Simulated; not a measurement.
System: C3NaSe (doublet).

The calculation's input:

```
basis:
  gaussian:
    orbitals: def2-TZVPD
crystal:
  periodic: [false, false, false]
  atoms:
    - {symbol: C, position_ang: [-1.961105, -1.872481, -1.282033]}
    - {symbol: C, position_ang: [-1.401613, -1.266360, -0.300441]}
    - {symbol: C, position_ang: [-0.673108, -0.833297, 0.723016]}
    - {symbol: Na, position_ang: [-0.024477, -3.276473, -0.392908]}
    - {symbol: Se, position_ang: [0.691372, -1.260067, 1.753950]}
output: {forces: true, orbitals: {seedname: orbitals}}
hamiltonian:
  xc: {name: PBE0}
magnetization:
  spin_polarized: true
  initial_magnetization: 1
```

Launched as:

```sh
dft run input.yaml --threads 2 --pin off --max-ram 4350MiB --events-out events.jsonl --progress --plain --runs-dir runs
```

Geometry: B3LYP-D3(BJ)/def2-SVP.

Theory: isolated molecule in a Gaussian basis; Kohn-Sham density functional theory, functional PBE0.

Q: Predict the electron density, electron localisation function and spin density between the atoms.

A: C–C (1.28 Å): ρ is about 2.6 e/Å³ halfway; the ELF peaks at about 0.90 between the atoms; a short, multiple covalent bond.
C–Se (1.76 Å): ρ is about 1.3 e/Å³ halfway; the ELF peaks at about 0.85 between the atoms: localised, covalent bonding.
C–Na (2.44 Å): ρ at the midpoint is about 0.17 e/Å³; the ELF peaks at about 0.70 in the valence shell of C, 0.7 Å from its nucleus, and is about 0.20 at the midpoint.
Na–Se (3.03 Å): the density is about 0.14 e/Å³ at the midpoint; the ELF peaks at about 0.70 in the valence shell of Se, 1.1 Å from its nucleus, and falls to about 0 next to Na: a closed-shell, largely ionic contact.
The unpaired spin (1 electron) lies mostly on C3 (about 0.5), C1 (about 0.3) and Se5 (about 0.2), in electrons by Hirshfeld's partition.

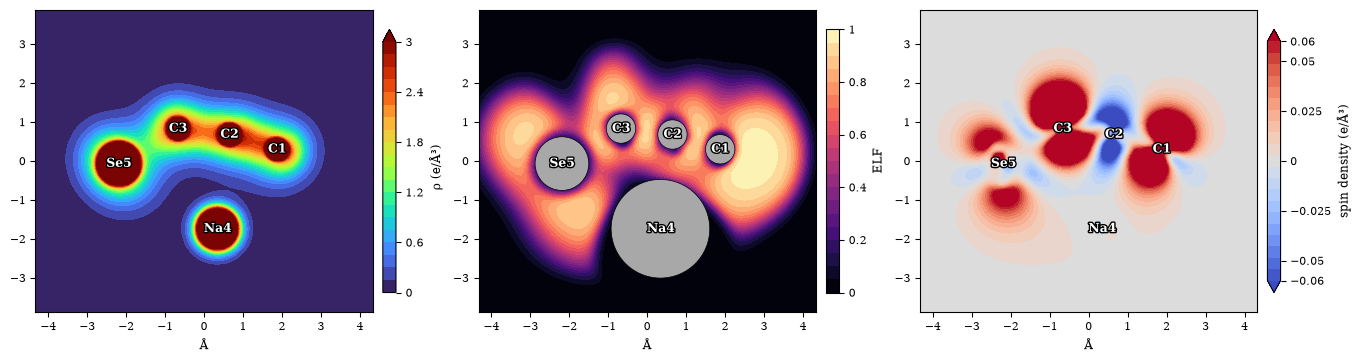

Computed electron density, electron localisation function and spin density on the molecular plane, in this order. Grey discs cover the atomic cores in the ELF map. 

Time and hardware: the run behind this (5 atoms in its input) needed 18 s of wall time on 2 threads of Arm Neoverse V2. The host was shared, so the time is rough. The program was a development build.
